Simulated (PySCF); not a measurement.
## Electronic structure of C$_{4}$H$_{12}$N$_{2}$Si$_{2}$ (SMILES N#C[SiH2][SiH2]CCCN) in real space

```yaml
atoms:
  - { symbol: N, position_ang: [-1.8260, 2.9885, 0.1603] }
  - { symbol: C, position_ang: [-2.2686, 1.9312, 0.1343] }
  - { symbol: Si, position_ang: [-2.9413, 0.1884, 0.0732] }
  - { symbol: Si, position_ang: [-1.5926, -1.1250, -1.2830] }
  - { symbol: C, position_ang: [0.1447, -1.2980, -0.5221] }
  - { symbol: C, position_ang: [0.8695, 0.0376, -0.3983] }
  - { symbol: C, position_ang: [2.2453, -0.1116, 0.2487] }
  - { symbol: N, position_ang: [2.9550, 1.1552, 0.1952] }
  - { symbol: H, position_ang: [-4.3230, 0.3800, -0.3810] }
  - { symbol: H, position_ang: [-2.9857, -0.1803, 1.4958] }
  - { symbol: H, position_ang: [-2.1698, -2.4725, -1.4098] }
  - { symbol: H, position_ang: [-1.4617, -0.5761, -2.6389] }
  - { symbol: H, position_ang: [0.0741, -1.7593, 0.4666] }
  - { symbol: H, position_ang: [0.7490, -1.9734, -1.1313] }
  - { symbol: H, position_ang: [0.2749, 0.7350, 0.1994] }
  - { symbol: H, position_ang: [1.0046, 0.4853, -1.3842] }
  - { symbol: H, position_ang: [2.1209, -0.5018, 1.2757] }
  - { symbol: H, position_ang: [2.8363, -0.8414, -0.3142] }
  - { symbol: H, position_ang: [3.8612, 1.0765, 0.6433] }
  - { symbol: H, position_ang: [2.4279, 1.8724, 0.6829] }
```

Geometry: GFN2-xTB.

Level of theory: PySCF, PBE0/pcSseg-1, SCF density, gas phase, non-relativistic.

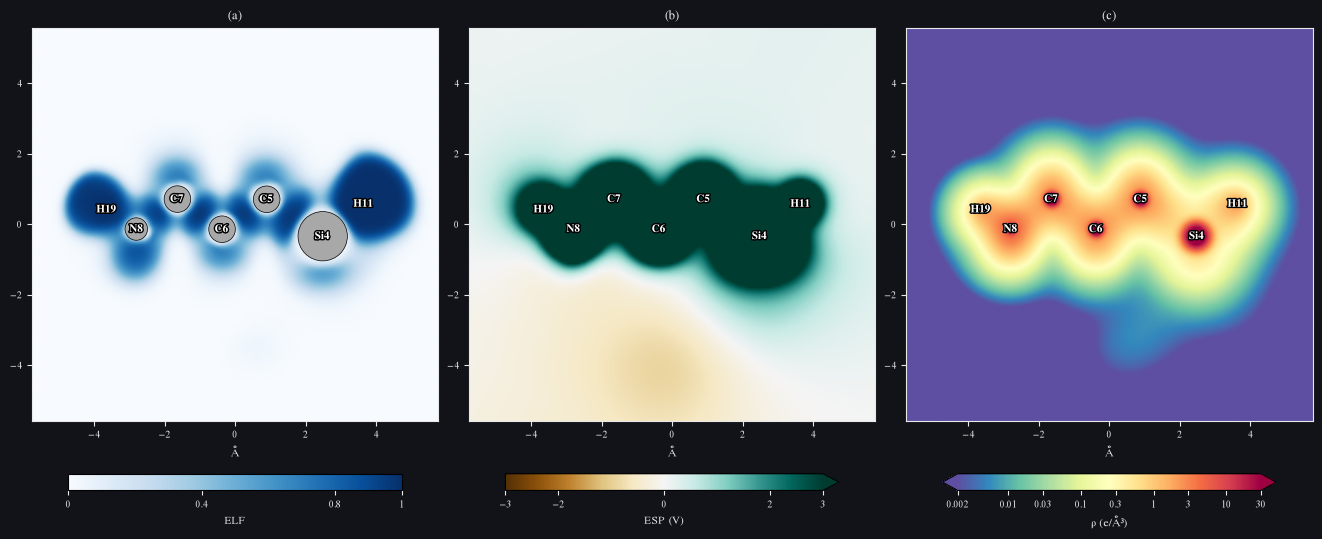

Figure 1. (a) electron localisation function; (b) molecular electrostatic potential; (c) total electron density on the plane of atoms C5, C6 and C7. Grey discs cover the atomic cores in the ELF map.

**What does the map show?**

The plane passes through Si, C, N and H nuclei.
C–C (1.52 Å): ρ is about 1.6 e/Å³ halfway; the ELF peaks at about 0.95 between the atoms (localised, covalent bonding).
N–H (1.01 Å): ρ at the midpoint is about 2.8 e/Å³; the ELF climbs to about 1 towards the hydrogen, as it does in any bond to H (an ordinary covalent bond to hydrogen).
Si–H (1.47 Å): the density is about 0.79 e/Å³ at the midpoint; the ELF climbs to about 1 towards the hydrogen.
In this plane, outside the dense part of the molecule, the potential is most negative (−0.9 V) near N1, which lies off the plane.

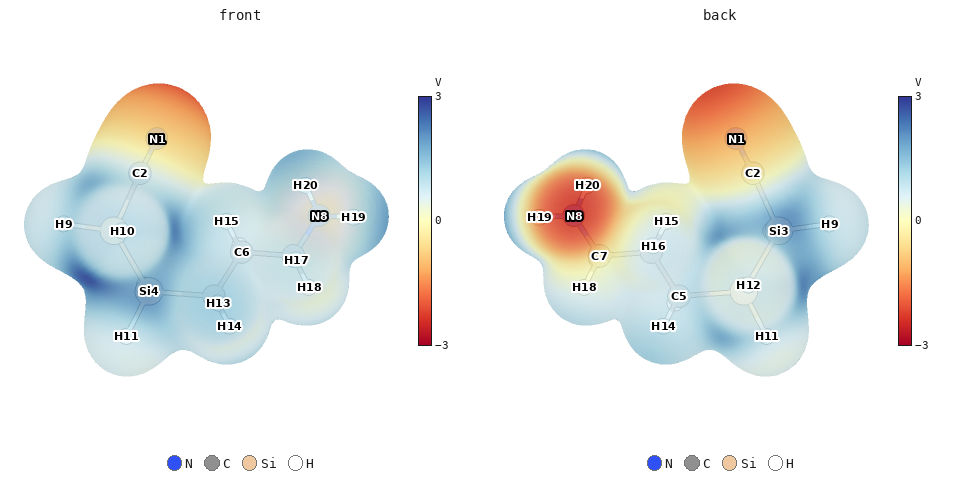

Figure 2. The molecular electrostatic potential painted on the density surface at 0.004 e/bohr³, seen from the front and from behind; red is negative and blue positive.

**Describe the electrostatic potential map.**

The most negative region (about −2.2 V) lies over N8, the most positive (about +2.5 V) over Si3. N8 is a likely acceptor of a hydrogen bond.

**How polar is the molecule by this calculation?**

Its dipole moment is 4.11 D.

The PBE0/pcSseg-1 NMR shielding run behind this (20 atoms in its input) took 1.7 min of wall time on one thread of Arm Neoverse N1, with a peak memory of 0.93 GiB. The host was shared, so the time is rough.
